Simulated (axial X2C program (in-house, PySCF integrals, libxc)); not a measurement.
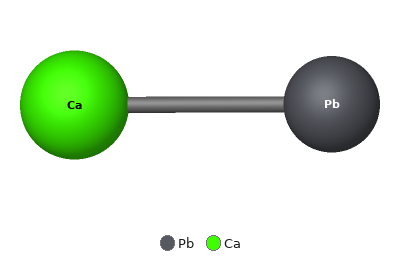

The molecule at the reference distance of 3.215 Å.

## Run report: PbCa, relativistic diatomic calculation

PbCa, single determinant with M_S = 1 and |Λ| = 0. Computed at this level: HF, spin-free X2C-1e, Pb dyall-cv3z, Ca dyall-cv3z (cores contracted) (axial X2C program (in-house, PySCF integrals, libxc)).

**The input**
```
{"zs": [82, 20], "q": 0, "bas": ["dyall-cv3z", "dyall-cv3z"], "levels": ["PBE0", "HF", "M06"], "cc": true, "r0": 3.15, "thr": -1.0, "nmax": 90, "npts": 10, "nst": 2, "ntry": 6}
```

The line is the task of a batch: nuclear charges, charge, bases, the levels to run, a first guess of the distance and further settings. This report covers HF without spin-orbit coupling. The log is that of the reference distance 3.215 Å.

The run was one of a batch that the task file lists, launched with:
```bash
python <driver script> task.json out
```

**Output**
```
spin-free X2C-1e  HF
basis functions 267  fitting functions 1201  grid points 5805
iter        total energy     max residual
   1     -21559.783125839     6.27e-01
   2     -21559.828148963     1.58e-02
   3     -21559.832320068     4.96e-02
   4     -21559.834203632     2.63e-02
   5     -21559.834839480     1.77e-03
   6     -21559.834991705     5.18e-03
   7     -21559.835007025     1.33e-03
   8     -21559.835011358     8.42e-04
   9     -21559.835012128     4.04e-04
  10     -21559.835012295     2.33e-05
  11     -21559.835012312     3.82e-05
  12     -21559.835012318     1.50e-05
  13     -21559.835012319     3.14e-06
  14     -21559.835012320     3.59e-06
  15     -21559.835012320     1.33e-06
converged
one-electron -30046.53564890  Coulomb 8641.52194054  exact exchange -424.75929024  xc functional 0.00000000  nuclear repulsion 269.93798629
correlated 6  virtual 316  natural virtual 85  E(MP2) -0.057767932  MP2 remainder -0.001676296
iter   CCSD correlation   residual
   1     -0.065527351   9.88e-02
   2     -0.069238442   4.89e-02
   3     -0.070242569   2.89e-02
   4     -0.070788169   1.73e-02
   5     -0.071048475   1.02e-02
   6     -0.071194677   5.07e-03
   7     -0.071215460   2.10e-03
   8     -0.071212902   1.11e-03
   9     -0.071215006   5.68e-04
  10     -0.071215680   2.48e-04
  11     -0.071216635   8.25e-05
  12     -0.071216641   3.51e-05
  13     -0.071216868   1.58e-05
  14     -0.071217086   8.21e-06
  15     -0.071217279   4.97e-06
  16     -0.071217333   2.34e-06
  17     -0.071217359   1.20e-06
  18     -0.071217375   6.32e-07
(T) -0.003350933856900035  T1 0.0674  D1 0.1391  max T2 0.101
```

**The points of the curve**

```tsv
R (Å)	E (hartree)	dipole (D; origin at the first atom, positive when the second is positive)	highest filled (eV)	lowest empty (eV)
2.797	−21559.823725	2.67	−5.95	0.01
2.926	−21559.830757	3.10	−6.06	−0.05
3.022	−21559.833592	3.43	−6.13	−0.09
3.119	−21559.834885	3.76	−6.21	−0.14
3.215	−21559.835012	4.09	−6.28	−0.18
3.328	−21559.834077	4.45	−6.24	−0.23
3.440	−21559.832315	4.79	−6.16	−0.28
3.585	−21559.829267	5.17	−6.07	−0.35
3.761	−21559.824917	5.51	−6.00	−0.41
4.019	−21559.818399	5.64	−5.98	−0.48
```

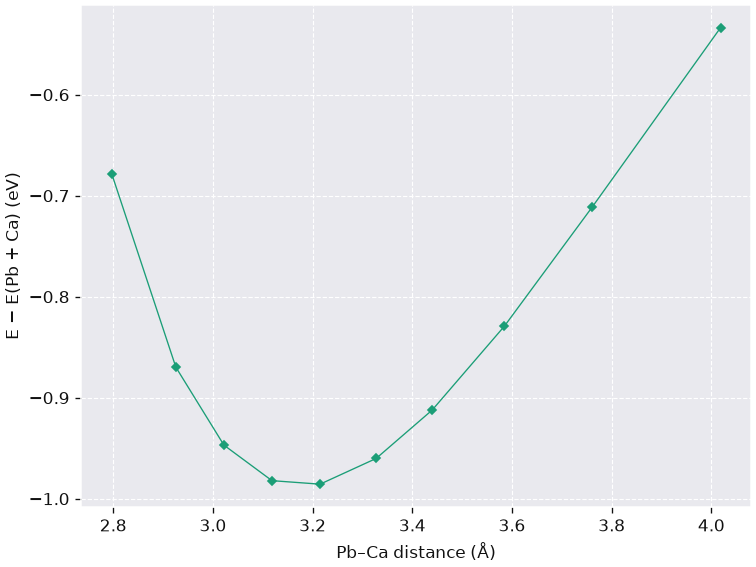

Energy at 10 bond lengths, for one set of occupations held fixed; the line joins the points. A polynomial of degree 6 through 9 points gives rₑ = 3.178 Å, ωₑ = 151.7 cm⁻¹, ωₑxₑ = 0.48 cm⁻¹ and Bₑ = 0.04979 cm⁻¹. The minimum lies 0.99 eV below Pb + Ca, each computed as one determinant at the same level.

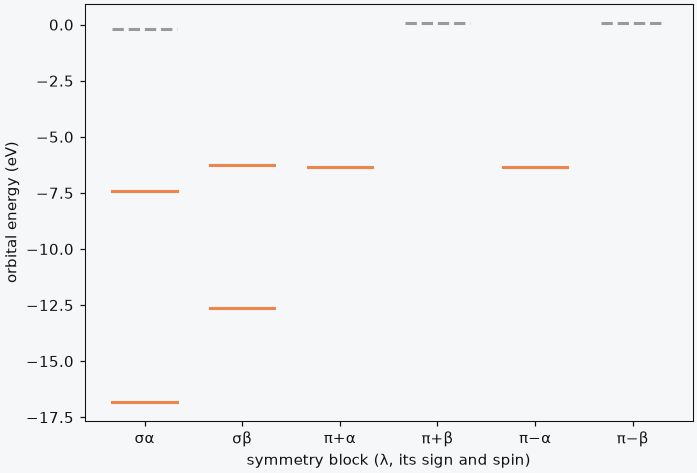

Orbital energies near the frontier at 3.21 Å, filled (solid) and empty (dashed); a label such as π−α means λ = −1 and α spin. The highest filled orbital (σβ; 72 % Ca s, 20 % Ca p) lies at −6.28 eV, the lowest empty one (σα; 73 % Ca s, 15 % Ca p) at −0.18 eV.

**Results in brief**

- outcome: converged
- bond length rₑ: 3.178 Å
- ωₑ: 151.7 cm⁻¹
- energy at the minimum: −21559.83508 hartree
- depth below the fragments: 0.99 eV
- largest ⟨S²⟩ along the curve: 2.83
- hardware: 1 thread of AMD EPYC (Zen 5), 24 GiB of memory available, shared host
- wall time: 11 s
- peak memory: 0.76 GiB

**Remarks**

Hartree–Fock lacks correlation, so it usually binds too weakly. ⟨S²⟩ reaches 2.83 where a pure state of this multiplicity has 2.00, so the determinant is spin-contaminated.
